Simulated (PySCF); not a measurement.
**Spin–spin coupling calculation of C$_{2}$H$_{6}$Ni**

The run: spin–spin coupling calculation of C$_{2}$H$_{6}$Ni. Method and program: PBE/pcJ-1 Ni:pcSseg-1 indirect spin-spin coupling, non-relativistic, gas phase (PySCF 2.14.0).

The run did not end well. The geometry comes from this level: PBE0-D3(BJ)/def2-SVP. It belongs to a series of runs on one base structure; here: spin state.

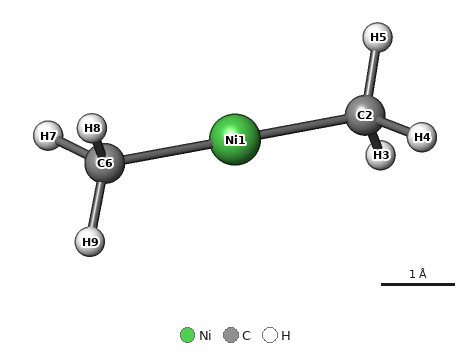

Figure 1. The structure as given in the input (ball-and-stick view, seen at a tilt; atoms are numbered from 1 in the order of the input). Sticks mark near contacts.

Input
```
{"job": {"kind": "j", "xc": "PBE", "basis": "pcJ-1"}, "charge": 0, "multiplicity": 1}
Ni     0.000981     0.003592     0.000034
C     -0.003240    -0.013226     1.937790
H     -0.439715     0.909598     2.365590
H      1.014997    -0.105653     2.361663
H     -0.591385    -0.857737     2.345593
C      0.003705     0.014881    -1.937742
H     -1.019200     0.017370    -2.360539
H      0.515856    -0.871384    -2.359190
H      0.518010     0.902569    -2.353189
```

The first line tells a small driver script what to run in PySCF; the rest is the geometry in Å.

Machine: 1 CPU thread, shared host.

Output
```
coarse grid: 32632 points
cycle   1  E = -1558.8783701181  dE =  2.762e+01  |g| = 8.809e+00  |ddm| = 2.236e+01
cycle   2  E = -1490.0597866612  dE =  6.882e+01  |g| = 2.345e+01  |ddm| = 3.048e+01
cycle   3  E = -1528.8105125286  dE = -3.875e+01  |g| = 2.020e+01  |ddm| = 7.980e+00
cycle   4  E = -1542.3554386667  dE = -1.354e+01  |g| = 1.832e+01  |ddm| = 2.087e+00
cycle   5  E = -1552.5340352534  dE = -1.018e+01  |g| = 1.642e+01  |ddm| = 3.346e+00
cycle   6  E = -1554.3115685803  dE = -1.778e+00  |g| = 1.596e+01  |ddm| = 1.643e+00
cycle   7  E = -1555.7872700575  dE = -1.476e+00  |g| = 1.558e+01  |ddm| = 1.563e+00
cycle   8  E = -1570.9777330663  dE = -1.519e+01  |g| = 1.165e+01  |ddm| = 5.535e+00
cycle   9  E = -1569.6276755776  dE =  1.350e+00  |g| = 1.128e+01  |ddm| = 1.735e+00
cycle  10  E = -1445.4763677016  dE =  1.242e+02  |g| = 1.526e+01  |ddm| = 4.373e+01
[... 170 cycles left out ...]
cycle 181  E = -1587.2347978267  dE =  1.698e-02  |g| = 1.509e+00  |ddm| = 9.685e-02
cycle 182  E = -1587.3526889373  dE = -1.179e-01  |g| = 1.107e+00  |ddm| = 2.036e-01
cycle 183  E = -1587.3805521595  dE = -2.786e-02  |g| = 1.020e+00  |ddm| = 9.727e-02
cycle 184  E = -1587.4125877475  dE = -3.204e-02  |g| = 8.975e-01  |ddm| = 9.121e-02
cycle 185  E = -1587.4698218089  dE = -5.723e-02  |g| = 5.645e-01  |ddm| = 1.452e-01
cycle 186  E = -1587.5061361486  dE = -3.631e-02  |g| = 2.744e-01  |ddm| = 1.595e-01
cycle 187  E = -1587.5220772751  dE = -1.594e-02  |g| = 4.327e-02  |ddm| = 1.564e-01
cycle 188  E = -1587.5257411833  dE = -3.664e-03  |g| = 8.825e-02  |ddm| = 1.125e-01
cycle 189  E = -1587.5285482869  dE = -2.807e-03  |g| = 7.444e-02  |ddm| = 9.357e-02
cycle 190  E = -1587.5308189566  dE = -2.271e-03  |g| = 2.489e-02  |ddm| = 8.515e-02
```

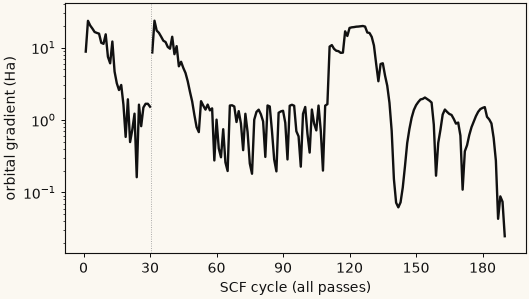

Figure 2. Convergence of the self-consistent field: orbital gradient against the SCF cycle. The dotted line marks the change from a coarse to the final integration grid. The passes take 30 and 160 cycles. In the last pass the residual is still falling at the last step (down to 0.025), so the run was stopped before it got there.

```
not converged; second-order solver
second-order solver failed: KeyError
SCF not converged, last energy = -1587.5308189566
```

Outcome

- outcome: not converged
- total energy: −1587.530819 hartree
- HOMO: −4.75 eV
- LUMO: 2.33 eV
- dipole moment: 2.46 D
- wall time: 83 s
- peak memory: 0.87 GiB

The run did not converge. At least one of its steps failed, so the values that rest on that step are not results.
